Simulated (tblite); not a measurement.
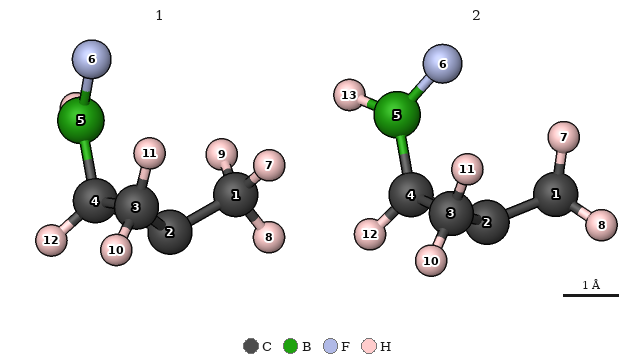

Two geometries of C4H7BF (multiplicity 2), drawn at one scale. One is the start of a relaxation, the other its converged end. The picture is a ball-and-stick view, seen from a free direction.

All numbers below come from tblite, GFN2-xTB geometry optimisation, gas phase. 

Q: Which one is relaxed?

A: Structure 2 is the relaxed one. After 116 geometry steps the energy has fallen by 17.8 kcal/mol. The atom that moves furthest after the best rigid fit is H13 (0.99 Å). By element the largest moves are H 0.99 Å, F 0.73 Å, C 0.19 Å, B 0.12 Å. Among the contacts that change: B5–F6 1.433 → 1.327 Å, C2–C3 1.492 → 1.448 Å, C1–C2 1.507 → 1.470 Å, C3–H10 1.117 → 1.081 Å. Among the angles between lasting bonds that change: C1–C2–C3 121.2° → 133.1°, C1–C2–C4 123.1° → 132.7°, C4–C3–H11 112.7° → 118.6°. Groups turn about C1–C2 by about 60°, C4–B5 by about 50°. The run took 0.54 s on 1 thread of Arm Neoverse V1, with other jobs on the host.
